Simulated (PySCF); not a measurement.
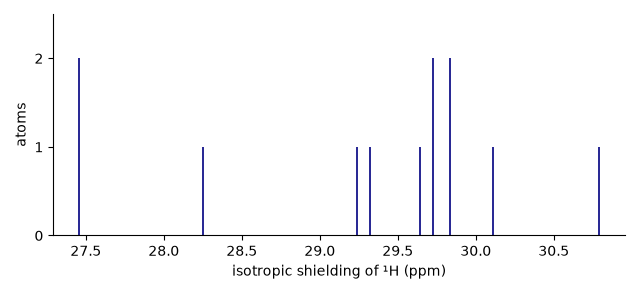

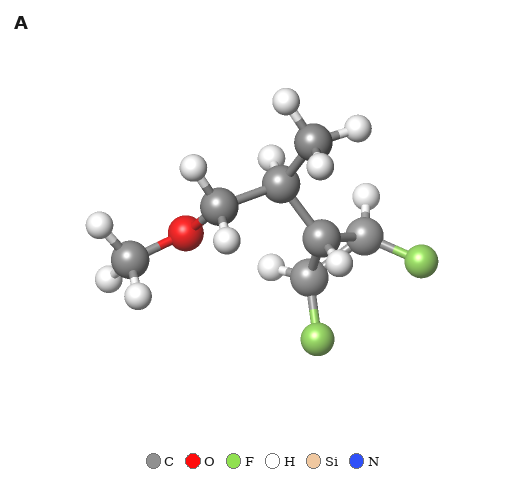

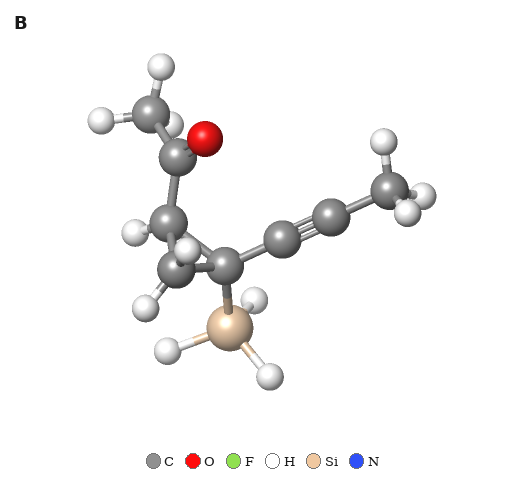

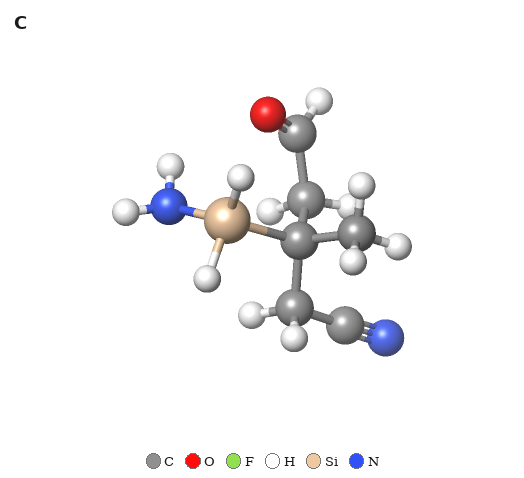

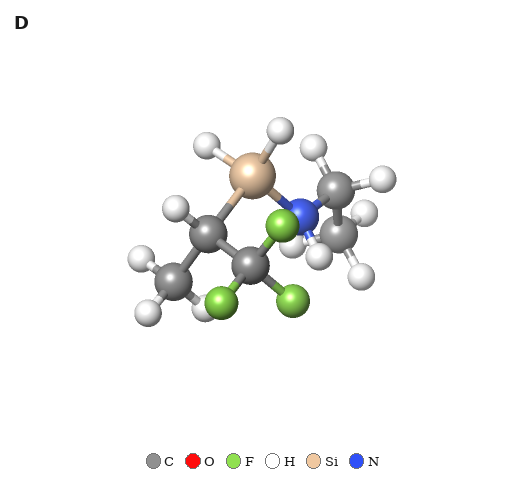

The sticks are computed shieldings of one of the molecules, for one fixed geometry (GFN2-xTB) with near-equal lines merged to their mean. Low shielding means a high chemical shift. Method: GIAO PBE0/pcSseg-1 NMR shielding, non-relativistic, gas phase (PySCF 2.14.0).

### Which molecule gives this pattern?

B, `CC#C[C@@]1([SiH3])C[C@H]1C(C)=O`. Its 12 H atoms give lines at 27.46 (2 atoms), 28.25, 29.24, 29.32, 29.64, 29.72 (2 atoms), 29.84 (2 atoms), 30.11, 30.79 ppm.

The geometry is semi-empirical. Around Si such bond lengths and angles can be off by a tenth of an ångström or more and by several degrees, and values that hang on the shape move with them.

Time and hardware: 4 timed runs behind this (PBE0/pcSseg-1 NMR shielding; inputs of 22 atoms) needed 94 s to 2.1 min of wall time each, on one thread of Arm Neoverse N1. The hosts were shared with other jobs.
